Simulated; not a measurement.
# Ta2Ga: a trial structure relaxed, part 2 of 3

Where does Ta2Ga go from the start given, cubic Laves (C15) type (Fd-3m, No. 227)?

DFT r2SCAN, scalar-relativistic, plane waves, PAW. Earlier steps stand in the parts before.

### Step 3. A loose first relaxation

Contents of input.yaml:

```yaml
crystal:
  lattice:
    - [0.0, 3.7175072942, 3.7175072942]
    - [3.7175072942, 0.0, 3.7175072942]
    - [3.7175072942, 3.7175072942, 0.0]
  atoms:
    - { symbol: Ta, position: [0.625, 0.625, 0.625] }
    - { symbol: Ta, position: [0.125, 0.625, 0.625] }
    - { symbol: Ta, position: [0.625, 0.625, 0.125] }
    - { symbol: Ta, position: [0.625, 0.125, 0.625] }
    - { symbol: Ga, position: [0.0, 0.0, 0.0] }
    - { symbol: Ga, position: [0.25, 0.25, 0.25] }
basis:
  ecutwfc: 500
kpoints:
  mp_grid: { grid: [4, 4, 4] }
hamiltonian:
  xc: r2scan
scf:
  occupations: { method: gaussian, width: 0.1 }
  lower_state_search: "off"
output:
  forces: true
  stress: true
  eigenvalues: true
relax:
  adjacent_minimum: "off"
  f_tol: 0.04
  max_steps: 70
  cell: { stress_tol: 0.4 }
```

On the command line:

```bash
dft run input.yaml --threads 1 --pin off --max-ram 2560MiB --backend cpu --events-out ev --progress --plain --runs-dir out
```

Log:

```text
Warning: RAYON_NUM_THREADS=1 ignored (pool sized by the plan → 1); use --threads N
Engine: dft, x86_64-unknown-linux-gnu
Pseudopotentials: kind: paw
Pseudopotential: Ta, paw, valence charge 13, recommended cutoff 500 eV (meta_gga), Ta.paw
Pseudopotential: Ga, paw, valence charge 13, recommended cutoff 500 eV (meta_gga), Ga.paw
Functional definition: r2SCAN
  parameter k0 = 0.174
  parameter k1 = 0.065
  parameter a1 = 4.9479
  exchange = r2scan_x(k0 = k0, k1 = k1, a1 = a1)
  correlation = r2scan_c
Crystal: 6 atoms, lattice volume = 102.751 Å³
Basis set: ecut = 500 eV, 2637 PW (Γ), exchange–correlation on 160×160×160 points (64 copies of the dense FFT grid, shifted against one another)
Bands: 47, of which v1, the nominal top of the filled ones, is band 39 counted from 1 (38 counted from 0)
Symmetry: 48 space group operations
Space group: Fd-3m (ITA 227), of the structure as read, at distance tolerance 4.7e-5 Å
k-points: 8 of 64
Non-local potential: Ta, projectors of the file, l = 0: 3, l = 1: 2, l = 2: 2, l = 3: 1
Non-local potential: Ga, projectors of the file, l = 0: 2, l = 1: 2, l = 2: 3, l = 3: 1
PAW form: soft (Blöchl's): semilocal exchange-correlation on the pseudo side does not see the compensation charge
PAW frozen core: Ta, regenerated for the run's functional (the file was generated under x = pbe(κ = 0.804, μ = 0.2195149727645171), c = pbe(β = 0.06672455060314922))
PAW frozen core: Ga, regenerated for the run's functional (the file was generated under x = pbe(κ = 0.804, μ = 0.2195149727645171), c = pbe(β = 0.06672455060314922))
PAW one-centre angular grid: Ta, 590 points (default); XC on 160 Gauss nodes
PAW one-centre angular grid: Ga, 590 points (default); XC on 160 Gauss nodes
Initial density: superposition of atomic densities (neutral atoms: chi_scale 0, normalization atom), corrected by the library's trained network
Initial wavefunctions: pseudopotential atomic-orbital guess
Functional: x = r2scan, c = r2scan; τ floored in thin density (d = 2e-4 eV/Å³)
SCF iter   1: F=-47354.006637 eV  HF=-47354.059646 eV  |F-HF|=5.30e-2  |Δ(HF+E_count)|=         —  Δρ=1.36e-2  dr2=2.60e-1  dr2_τ=1.48e-1  ethr=1.77e-3  ⟨swp⟩=5.9  Hψ=1519  notcnv=0
preconditioner: auto → Resta (q_TF=auto, 2.606 Å⁻¹)  ε∞=6.4  [insulator: Δε(μ)=0.243 eV  Ē_g=10.667 eV  σ=0.100 eV  W_gap=0.51  n_scr=26 (ndim 8)  ℏωp=24.8 eV  f_vac=0.000  D(μ)=4.86/eV (n_scr^D=50)  ε∞_Penn≈6.4]
SCF iter   2: F=-47354.120733 eV  HF=-47354.136463 eV  |F-HF|=1.57e-2  |Δ(HF+E_count)|=   7.68e-2  Δρ=6.16e-3  dr2=4.62e-2  dr2_τ=1.88e-3  ethr=3.33e-4  ⟨swp⟩=2.0  Hψ=705  notcnv=0  defer=14
SCF iter   3: F=-47354.134028 eV  HF=-47354.137215 eV  |F-HF|=3.19e-3  |Δ(HF+E_count)|=   7.52e-4  Δρ=2.14e-3  dr2=4.57e-3  dr2_τ=2.36e-4  ethr=5.92e-5  ⟨swp⟩=3.0  Hψ=685  notcnv=0  defer=14
SCF iter   4: F=-47354.136492 eV  HF=-47354.136551 eV  |F-HF|=5.92e-5  |Δ(HF+E_count)|=   6.64e-4  Δρ=8.88e-4  dr2=7.18e-4  dr2_τ=6.97e-5  ethr=5.86e-6  ⟨swp⟩=2.0  Hψ=555  notcnv=0  defer=14
SCF iter   5: F=-47354.136624 eV  HF=-47354.136615 eV  |F-HF|=8.55e-6  |Δ(HF+E_count)|=   6.40e-5  Δρ=2.22e-4  dr2=5.14e-5  dr2_τ=1.92e-6  ethr=9.21e-7  ⟨swp⟩=2.1  Hψ=550  notcnv=0  defer=14
SCF iter   6: F=-47354.136631 eV  HF=-47354.136631 eV  |F-HF|=3.66e-7  |Δ(HF+E_count)|=   1.57e-5  Δρ=4.28e-5  dr2=1.26e-6  dr2_τ=1.24e-7  ethr=6.59e-8  ⟨swp⟩=2.0  Hψ=543  notcnv=0  defer=14
SCF iter   7: F=-47354.136632 eV  HF=-47354.136631 eV  |F-HF|=2.49e-8  |Δ(HF+E_count)|=   7.05e-7  Δρ=9.84e-6  dr2=1.26e-7  dr2_τ=3.98e-9  ethr=1.62e-9  ⟨swp⟩=2.8  Hψ=597  notcnv=0  defer=14
SCF iter   8: F=-47354.136632 eV  HF=-47354.136632 eV  |F-HF|=3.02e-9  |Δ(HF+E_count)|=   7.48e-8  Δρ=3.16e-6  dr2=1.08e-8  dr2_τ=3.40e-10  ethr=1.28e-10  ⟨swp⟩=10.1  Hψ=1554  notcnv=0
SCF 1 converged in 8 iterations: F = -47354.136632 eV  dr2 = 1.08e-8
relax step   1: F+E_penalty+E_count = -47354.13663156 eV  Δ(F+E_penalty+E_count) = +0.000e0 eV  max|allowed force component| = 6.939e-18 eV/Å  Δτ_max = 0.0000 Å  P = +17.288 GPa  Ω = 102.751 Å³  (8 SCF iters, dr2 threshold 1.00e-7 eV, accepted)
Crystal: 6 atoms, lattice volume = 118.523 Å³
Basis set: ecut = 500 eV, 2975 PW (Γ), exchange–correlation on 160×160×160 points (64 copies of the dense FFT grid, shifted against one another)
Initial density: handed on by an earlier stage of this run
Initial wavefunctions: those handed on with the density
iter 1 solved again at ethr=1.00e-3 eV; its pass at ethr=3.10e-3 eV (dr2=7.81e-1 eV) is discarded
SCF iter   1: F=-47354.065885 eV  HF=-47352.994722 eV  |F-HF|=1.07e0  |Δ(HF+E_count)|=         —  Δρ=1.29e-2  dr2=7.80e-1  dr2_τ=1.21e0  ethr=1.00e-3  ⟨swp⟩=1.1  Hψ=2338  notcnv=0
preconditioner: auto → Resta (q_TF=auto, 2.545 Å⁻¹)  ε∞=6.0  [insulator: Δε(μ)=0.386 eV  Ē_g=10.392 eV  σ=0.100 eV  W_gap=0.61  n_scr=26 (ndim 8)  ℏωp=23.1 eV  f_vac=0.000  D(μ)=7.08/eV (n_scr^D=64)  ε∞_Penn≈6.0]
SCF iter   2: F=-47354.556369 eV  HF=-47354.606780 eV  |F-HF|=5.04e-2  |Δ(HF+E_count)|=    1.61e0  Δρ=4.53e-3  dr2=7.38e-2  dr2_τ=4.63e-3  ethr=1.00e-3  ⟨swp⟩=3.0  Hψ=613  notcnv=0
preconditioner: auto → Kerker (q_TF=auto, 2.545 Å⁻¹)  [metal: Δε(μ)=0.043 eV  Ē_g=10.169 eV  σ=0.100 eV  W_gap=0.23  n_scr=26 (ndim 8)  ℏωp=23.1 eV  f_vac=0.000  D(μ)=5.19/eV (n_scr^D=58)]
SCF iter   3: F=-47354.596678 eV  HF=-47354.603569 eV  |F-HF|=6.89e-3  |Δ(HF+E_count)|=   3.21e-3  Δρ=1.92e-3  dr2=6.95e-3  dr2_τ=1.24e-4  ethr=9.47e-5  ⟨swp⟩=2.0  Hψ=640  notcnv=0  defer=1
SCF iter   4: F=-47354.602063 eV  HF=-47354.601928 eV  |F-HF|=1.35e-4  |Δ(HF+E_count)|=   1.64e-3  Δρ=9.29e-4  dr2=9.46e-4  dr2_τ=2.54e-5  ethr=8.91e-6  ⟨swp⟩=2.0  Hψ=646  notcnv=0  defer=1
SCF iter   5: F=-47354.602280 eV  HF=-47354.602274 eV  |F-HF|=6.73e-6  |Δ(HF+E_count)|=   3.46e-4  Δρ=2.96e-4  dr2=1.15e-4  dr2_τ=2.96e-5  ethr=1.21e-6  ⟨swp⟩=2.1  Hψ=685  notcnv=0  defer=1
SCF iter   6: F=-47354.602310 eV  HF=-47354.602304 eV  |F-HF|=6.07e-6  |Δ(HF+E_count)|=   3.05e-5  Δρ=1.43e-4  dr2=2.62e-5  dr2_τ=2.14e-7  ethr=1.47e-7  ⟨swp⟩=2.0  Hψ=434  notcnv=0  defer=1
SCF iter   7: F=-47354.602318 eV  HF=-47354.602318 eV  |F-HF|=1.53e-7  |Δ(HF+E_count)|=   1.42e-5  Δρ=3.66e-5  dr2=1.61e-6  dr2_τ=9.33e-8  ethr=3.36e-8  ⟨swp⟩=2.0  Hψ=539  notcnv=0  defer=1
SCF iter   8: F=-47354.602319 eV  HF=-47354.602319 eV  |F-HF|=9.18e-9  |Δ(HF+E_count)|=   1.19e-6  Δρ=7.54e-6  dr2=6.72e-8  dr2_τ=1.65e-9  ethr=7.69e-10  ⟨swp⟩=11.8  Hψ=2054  notcnv=0
SCF 2 converged in 8 iterations: F = -47354.602319 eV  dr2 = 6.72e-8
relax step   2: F+E_penalty+E_count = -47354.60231948 eV  Δ(F+E_penalty+E_count) = -4.657e-1 eV  max|allowed force component| = 5.474e-17 eV/Å  Δτ_max = 0.0000 Å  P = -5.340 GPa  Ω = 118.523 Å³  energy of the carried Pulay correction = -5.982e-3 eV  (8 SCF iters, dr2 threshold 6.00e-7 eV, accepted)
Crystal: 6 atoms, lattice volume = 114.380 Å³
Basis set: ecut = 500 eV, 2891 PW (Γ), exchange–correlation on 160×160×160 points (64 copies of the dense FFT grid, shifted against one another)
iter 1 solved again at ethr=5.19e-5 eV; its pass at ethr=3.10e-3 eV (dr2=4.05e-2 eV) is discarded
SCF iter   1: F=-47354.655880 eV  HF=-47354.597274 eV  |F-HF|=5.86e-2  |Δ(HF+E_count)|=         —  Δρ=3.02e-3  dr2=4.02e-2  dr2_τ=6.76e-2  ethr=5.19e-5  ⟨swp⟩=1.1  Hψ=1964  notcnv=0
preconditioner: auto → Kerker (q_TF=auto, 2.560 Å⁻¹)  [metal: Δε(μ)=0.213 eV  Ē_g=10.107 eV  σ=0.100 eV  W_gap=0.50  n_scr=26 (ndim 8)  ℏωp=23.5 eV  f_vac=0.000  D(μ)=4.70/eV (n_scr^D=50)]
SCF iter   2: F=-47354.675858 eV  HF=-47354.686576 eV  |F-HF|=1.07e-2  |Δ(HF+E_count)|=   8.93e-2  Δρ=1.81e-3  dr2=1.37e-2  dr2_τ=1.66e-4  ethr=5.15e-5  ⟨swp⟩=2.2  Hψ=558  notcnv=0
SCF iter   3: F=-47354.682822 eV  HF=-47354.684185 eV  |F-HF|=1.36e-3  |Δ(HF+E_count)|=   2.39e-3  Δρ=7.75e-4  dr2=7.82e-4  dr2_τ=4.67e-5  ethr=1.75e-5  ⟨swp⟩=2.0  Hψ=591  notcnv=0
SCF iter   4: F=-47354.683778 eV  HF=-47354.683770 eV  |F-HF|=8.06e-6  |Δ(HF+E_count)|=   4.15e-4  Δρ=2.42e-4  dr2=5.66e-5  dr2_τ=1.06e-5  ethr=1.00e-6  ⟨swp⟩=2.0  Hψ=652  notcnv=0
SCF iter   5: F=-47354.683797 eV  HF=-47354.683795 eV  |F-HF|=1.45e-6  |Δ(HF+E_count)|=   2.57e-5  Δρ=8.49e-5  dr2=1.07e-5  dr2_τ=1.53e-6  ethr=7.25e-8  ⟨swp⟩=2.1  Hψ=642  notcnv=0
SCF iter   6: F=-47354.683800 eV  HF=-47354.683799 eV  |F-HF|=9.53e-7  |Δ(HF+E_count)|=   4.02e-6  Δρ=3.03e-5  dr2=1.17e-6  dr2_τ=1.57e-8  ethr=1.37e-8  ⟨swp⟩=2.0  Hψ=556  notcnv=0
SCF iter   7: F=-47354.683801 eV  HF=-47354.683801 eV  |F-HF|=8.42e-8  |Δ(HF+E_count)|=   1.23e-6  Δρ=9.85e-6  dr2=7.35e-8  dr2_τ=2.81e-9  ethr=7.69e-10  ⟨swp⟩=8.0  Hψ=1966  notcnv=0
SCF 3 converged in 7 iterations: F = -47354.683801 eV  dr2 = 7.35e-8
relax step   3: F+E_penalty+E_count = -47354.68380075 eV  Δ(F+E_penalty+E_count) = -8.148e-2 eV  max|allowed force component| = 7.016e-17 eV/Å  Δτ_max = 0.0000 Å  P = -0.711 GPa  Ω = 114.380 Å³  energy of the carried Pulay correction = -4.495e-3 eV  (7 SCF iters, dr2 threshold 6.00e-7 eV, accepted)
Crystal: 6 atoms, lattice volume = 113.770 Å³
iter 1 solved again at ethr=1.17e-6 eV; its pass at ethr=3.10e-3 eV (dr2=9.12e-4 eV) is discarded
SCF iter   1: F=-47354.684634 eV  HF=-47354.683244 eV  |F-HF|=1.39e-3  |Δ(HF+E_count)|=         —  Δρ=4.66e-4  dr2=9.54e-4  dr2_τ=1.57e-3  ethr=1.17e-6  ⟨swp⟩=2.0  Hψ=1678  notcnv=0
preconditioner: auto → Kerker (q_TF=auto, 2.562 Å⁻¹)  [metal: Δε(μ)=0.038 eV  Ē_g=10.212 eV  σ=0.100 eV  W_gap=0.20  n_scr=26 (ndim 8)  ℏωp=23.6 eV  f_vac=0.000  D(μ)=4.77/eV (n_scr^D=50)]
SCF iter   2: F=-47354.685112 eV  HF=-47354.685359 eV  |F-HF|=2.48e-4  |Δ(HF+E_count)|=   2.12e-3  Δρ=2.73e-4  dr2=3.16e-4  dr2_τ=4.06e-6  ethr=1.17e-6  ⟨swp⟩=2.1  Hψ=542  notcnv=0
SCF iter   3: F=-47354.685283 eV  HF=-47354.685311 eV  |F-HF|=2.84e-5  |Δ(HF+E_count)|=   4.81e-5  Δρ=1.12e-4  dr2=1.72e-5  dr2_τ=8.53e-7  ethr=4.05e-7  ⟨swp⟩=2.0  Hψ=559  notcnv=0
SCF iter   4: F=-47354.685303 eV  HF=-47354.685303 eV  |F-HF|=2.10e-7  |Δ(HF+E_count)|=   8.45e-6  Δρ=3.58e-5  dr2=1.36e-6  dr2_τ=1.83e-7  ethr=2.20e-8  ⟨swp⟩=2.0  Hψ=570  notcnv=0
SCF iter   5: F=-47354.685303 eV  HF=-47354.685303 eV  |F-HF|=8.34e-8  |Δ(HF+E_count)|=   4.62e-7  Δρ=1.27e-5  dr2=2.28e-7  dr2_τ=3.25e-8  ethr=7.69e-10  ⟨swp⟩=7.1  Hψ=1871  notcnv=0
SCF 4 converged in 5 iterations: F = -47354.685303 eV  dr2 = 2.28e-7
relax step   4: F+E_penalty+E_count = -47354.68530346 eV  Δ(F+E_penalty+E_count) = -1.503e-3 eV  max|allowed force component| = 5.937e-17 eV/Å  Δτ_max = 0.0000 Å  P = +0.043 GPa  Ω = 113.770 Å³  energy of the carried Pulay correction = -4.271e-3 eV  (5 SCF iters, dr2 threshold 6.00e-7 eV, accepted)
Initial wavefunctions: pseudopotential atomic-orbital guess (no wavefunctions were taken with the density)
iter 1 solved again at ethr=2.86e-8 eV; its pass at ethr=3.10e-3 eV (dr2=2.23e-5 eV) is discarded
SCF iter   1: F=-47354.690345 eV  HF=-47354.689724 eV  |F-HF|=6.22e-4  |Δ(HF+E_count)|=         —  Δρ=3.41e-4  dr2=1.16e-5  dr2_τ=5.23e-5  ethr=2.86e-8  ⟨swp⟩=3.6  Hψ=2627  notcnv=0
preconditioner: auto → Kerker (q_TF=auto, 2.562 Å⁻¹)  [metal: Δε(μ)=0.039 eV  Ē_g=10.224 eV  σ=0.100 eV  W_gap=0.21  n_scr=26 (ndim 8)  ℏωp=23.6 eV  f_vac=0.000  D(μ)=4.81/eV (n_scr^D=50)]
SCF iter   2: F=-47354.690345 eV  HF=-47354.690180 eV  |F-HF|=1.65e-4  |Δ(HF+E_count)|=   4.56e-4  Δρ=1.93e-4  dr2=7.75e-6  dr2_τ=6.58e-6  ethr=1.49e-8  ⟨swp⟩=2.0  Hψ=588  notcnv=0
SCF iter   3: F=-47354.690353 eV  HF=-47354.690346 eV  |F-HF|=7.50e-6  |Δ(HF+E_count)|=   1.66e-4  Δρ=4.54e-5  dr2=3.93e-7  dr2_τ=4.33e-7  ethr=9.93e-9  ⟨swp⟩=2.0  Hψ=588  notcnv=0
SCF iter   4: F=-47354.690352 eV  HF=-47354.690351 eV  |F-HF|=4.76e-7  |Δ(HF+E_count)|=   5.93e-6  Δρ=1.05e-5  dr2=6.40e-8  dr2_τ=1.58e-8  ethr=5.04e-10  ⟨swp⟩=2.0  Hψ=559  notcnv=0
SCF iter   5: F=-47354.690352 eV  HF=-47354.690352 eV  |F-HF|=1.27e-8  |Δ(HF+E_count)|=   5.10e-7  Δρ=3.96e-6  dr2=8.75e-9  dr2_τ=1.04e-9  ethr=8.20e-11  ⟨swp⟩=2.0  Hψ=558  notcnv=0
SCF iter   6: F=-47354.690352 eV  HF=-47354.690352 eV  |F-HF|=3.91e-9  |Δ(HF+E_count)|=   1.20e-8  Δρ=1.63e-6  dr2=2.13e-9  dr2_τ=1.07e-10  ethr=4.92e-12  ⟨swp⟩=5.9  Hψ=1319  notcnv=0
SCF 5 converged in 6 iterations: F = -47354.690352 eV  dr2 = 2.13e-9
relax step   5: F+E_penalty+E_count = -47354.69035202 eV  Δ(F+E_penalty+E_count) = -5.049e-3 eV  max|allowed force component| = 6.553e-17 eV/Å  Δτ_max = 0.0000 Å  P = +0.070 GPa  Ω = 113.770 Å³  stress off target by 7.02e-2 GPa  SCF on the basis re-selected at this cell (its energy is not comparable with the rows above)  (6 SCF iters)
basis re-selected at this cell: Δ(F+E_penalty+E_count) = -5.049e-3 eV, ΔP = +0.028 GPa vs the last step (what re-selecting the basis moved, of the pressure what is left beyond the Pulay correction that the steps carried, after the strain that the cell walked since its last selection, with what the two solves' SCF thresholds leave and, on support functions, any second-order correction that the steps lacked; it is no measure of the basis error at this ecutwfc). This SCF's stress stands 7.02e-2 GPa from its target on what of the cell is left free (relax.cell.stress_tol is 4.00e-1 GPa) and its largest allowed force component is 6.55e-17 eV/Å (relax.f_tol is 4.00e-2 eV/Å): within both
SCF converged after 6 iterations
Free energy (F): -47354.690352 eV
Harris-Foulkes:  -47354.690352 eV  (|F-HF|=3.91e-9)
Internal energy: -47354.666310 eV  (E = F + TS)
E sigma→0 (E₀):  -47354.678331 eV
Entropy (-TS):   -0.024042 eV (-4.007 meV/atom)
Fermi energy:    15.004670 eV
--- Per-component energies (eV) ---
  E_band       = -605.900438
  E_kinetic    = 1699.522359
  E_local      = -6073.182488  (includes V_loc(G=0)·N_el)
  E_nonlocal   = 917.699629
  E_hartree    = 2568.764667
  E_xc         = -939.742345
  E_vxc        = -1004.899265  (∫ρ·V_xc dr)
  E_paw        = -37701.644976  (= ΣΔE_a)
  E_vpaw       = -1334.423148  (= ΣTr[D̂ρ^β])
  E_aug_tail   = 0.000254  (compensation charges beyond the density's cutoff)
  E_vtau       = 51.853173  (kinetic-family band-sum trace: ∫τ·v_τ [+ j·A + Jᵃ·Aᵃ] dr)
  E_ewald      = -7821.752149
  E_core_change = -4.331261  (= ΣΔE_core)
  E_smearing   = -0.024042  (= −TS)
  E_closure    = 0.000000  (closes the sum)
  Σ components = -47354.690352   (vs F -47354.690352, Δ=0.00e0)
--- Forces (eV/Å), atoms counted from 1 ---
  atom   1  Ta     0.00000000    -0.00000000     0.00000000
  atom   2  Ta     0.00000000     0.00000000    -0.00000000
  atom   3  Ta     0.00000000    -0.00000000     0.00000000
  atom   4  Ta     0.00000000     0.00000000     0.00000000
  atom   5  Ga     0.00000000     0.00000000     0.00000000
  atom   6  Ga    -0.00000000    -0.00000000    -0.00000000
  max |Σ_I F_I| component: 2.31e-17 eV/Å
--- Stress (GPa, compression-positive) ---
        0.070155       0.000000       0.000000
        0.000000       0.070155       0.000000
        0.000000       0.000000       0.070155
  P = ⅓ Tr σ = 0.0702 GPa (0.702 kbar)
--- Band table (eV; the first three rows and the last of 8) ---
  k-point 0: bands = ["-54.3883", "-54.1828", "-54.1828", "-54.1828", "-21.4516", "-20.7520", "-20.7520", "-20.7520", "-20.5316", "-20.5316", "-19.8131", "-19.8131", "-19.8131", "-19.3499", "-19.3499", "-19.3499", "0.0321", "0.0321", "0.0344", "0.0344", "0.0344", "0.0838", "0.0838", "0.0900", "0.0900", "0.0900", "5.3377", "9.0557", "11.0923", "11.0923", "11.0923", "11.5668", "11.5668", "11.5668", "11.9266", "13.3027", "13.3027", "15.1984", "15.1984", "15.1984", "18.2740", "18.8110", "18.8110", "18.8110", "18.8137", "18.8137", "18.8137"]
  k-point 1: bands = ["-54.3671", "-54.2046", "-54.1828", "-54.1828", "-21.2895", "-20.6861", "-20.6861", "-20.6844", "-20.4749", "-20.4749", "-19.9216", "-19.9216", "-19.8130", "-19.6315", "-19.3809", "-19.3809", "0.0256", "0.0256", "0.0376", "0.0418", "0.0418", "0.0770", "0.0770", "0.0842", "0.0942", "0.0942", "5.9556", "9.3899", "9.6784", "11.3979", "11.5489", "11.5489", "11.9203", "11.9203", "13.4805", "13.4805", "13.7709", "14.4982", "14.9671", "14.9671", "16.9295", "16.9295", "17.2957", "18.5658", "18.6569", "18.8501", "18.8501"]
  k-point 2: bands = ["-54.3375", "-54.2347", "-54.1827", "-54.1827", "-21.1279", "-20.6446", "-20.6446", "-20.4023", "-20.2618", "-20.2618", "-20.1691", "-20.1691", "-20.1267", "-19.8129", "-19.4050", "-19.4050", "0.0313", "0.0313", "0.0333", "0.0354", "0.0354", "0.0751", "0.0751", "0.0855", "0.0950", "0.0950", "7.3288", "7.8697", "9.6878", "11.8960", "12.1437", "12.1437", "12.4683", "12.4683", "13.3864", "13.3864", "14.2639", "14.5537", "15.3189", "15.3189", "15.3347", "15.3347", "16.8495", "17.9245", "18.5139", "18.6541", "18.6541"]
  k-point 7: bands = ["-54.2863", "-54.2863", "-54.1827", "-54.1827", "-20.7382", "-20.7382", "-20.5440", "-20.5440", "-20.2514", "-20.2514", "-20.2321", "-20.2321", "-19.9552", "-19.9552", "-19.5229", "-19.5229", "0.0188", "0.0188", "0.0493", "0.0493", "0.0545", "0.0545", "0.0668", "0.0668", "0.1050", "0.1050", "8.1813", "8.1813", "10.0987", "10.0987", "12.7314", "12.7314", "12.7388", "12.7388", "13.3080", "13.3080", "14.0280", "14.0280", "14.8234", "14.8234", "15.9784", "15.9784", "16.8398", "16.8398", "17.2056", "17.2056", "18.6043"]
--- Relaxed structure (4 steps of the walk, 4 accepted, 1 SCFs on fresh bases) ---
  F+E_penalty+E_count = -47354.69035202 eV   max|allowed force component| = 6.553e-17 eV/Å   (the final SCF, on the basis selected at the relaxed cell)
  cell:  # Å, volume = 113.7700 Å³
    - [9.553822561679231e-34, 3.8459113619591965, 3.8459113619591965]
    - [3.8459113619591965, 7.770442350165775e-34, 3.8459113619591965]
    - [3.8459113619591965, 3.8459113619591965, 4.0762976263164716e-34]
  atoms:
    - { symbol: Ta, position: [0.625, 0.625, 0.625] }
    - { symbol: Ta, position: [0.125, 0.625, 0.625] }
    - { symbol: Ta, position: [0.625, 0.625, 0.125] }
    - { symbol: Ta, position: [0.625, 0.125, 0.625] }
    - { symbol: Ga, position: [4.3797342139319825e-34, -4.828379905022402e-34, -2.596169436721508e-34] }
    - { symbol: Ga, position: [0.25, 0.25, 0.25] }
```

It took 36 s on 1 thread of Intel Xeon Platinum 8259CL at 2.50GHz (Skylake/Cascade Lake), shared host; peak memory 0.75 GiB.

The steps of the relaxation:

| step | E - E(step 1) (eV/cell) | largest force component (eV/Å) | pressure (GPa) | volume (Å³) |
| --- | --- | --- | --- | --- |
| 1 | 0.0000 | 0.0000 | 17.29 | 102.75 |
| 2 | -0.4657 | 0.0000 | -5.34 | 118.52 |
| 3 | -0.5472 | 0.0000 | -0.71 | 114.38 |
| 4 | -0.5487 | 0.0000 | 0.04 | 113.77 |
| 5 | -0.5537 | 0.0000 | 0.07 | 113.77 |

Step 1 is the start. Step 5 repeats the geometry before it on a plane-wave basis chosen anew for that cell, so its energy need not be comparable with the rows above.

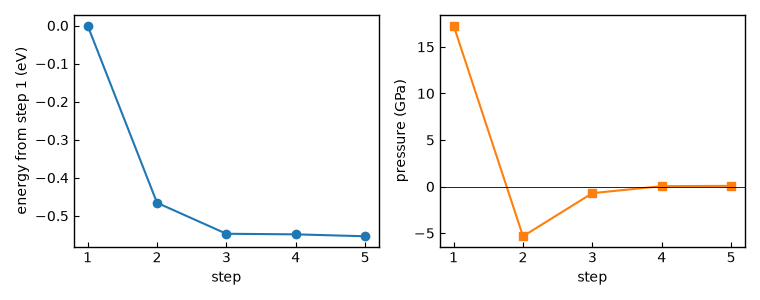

Energy and pressure along the relaxation.

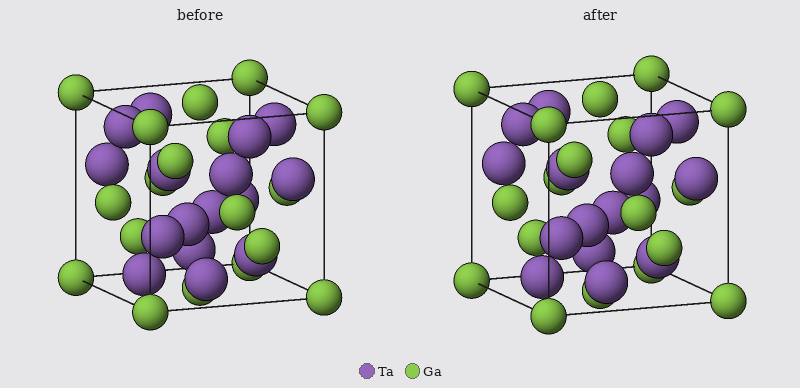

The structure before (left) and after (right) the relaxation, drawn at the same scale.

Lengths and angles in the start's conventional setting:

|  | before | after | change |
| --- | --- | --- | --- |
| a (Å) | 7.435 | 7.692 | +3.5 % |
| b (Å) | 7.435 | 7.692 | +3.5 % |
| c (Å) | 7.435 | 7.692 | +3.5 % |
| volume (Å³/atom) | 17.13 | 18.96 | +10.7 % |
| shortest distance (Å) | 2.629 | 2.719 | +3.5 % |
| space group (0.01 Å) | Fd-3m | Fd-3m | same |

The run keeps the 48 symmetry operations of the start, so it could not have lowered the symmetry.

(Continued in part 3 of 3.)
